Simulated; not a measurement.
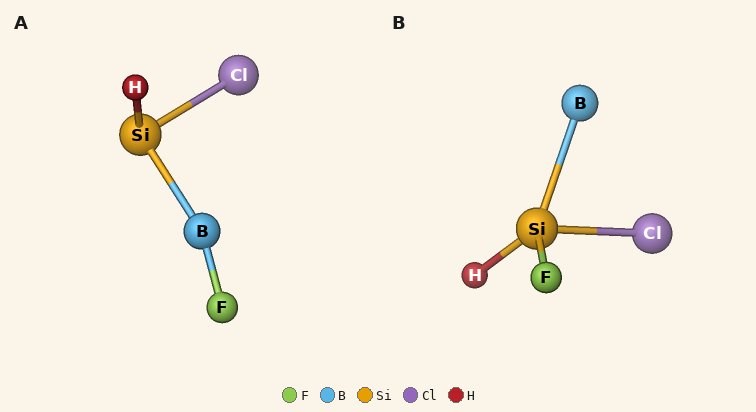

2 stationary structures of one formula. Geometries: PBE0-D4/def2-TZVP. Electronic energies: RHF-CCSD(T) (frozen core)/def2-TZVPP, without zero-point energy. No frequency run is at hand to confirm each as a minimum.

### Which is lowest in energy, and by how much?

A is lowest (C1); B lies 1.364 eV above it (C1).

Of two timed runs behind this (CCSD(T)/def2-TZVPP; inputs of 5 atoms), the shorter needed 40 s of wall time and the longer 42 s, on 2 threads of Arm Neoverse N1. The hosts were shared, so the times are rough. The program was a development build.
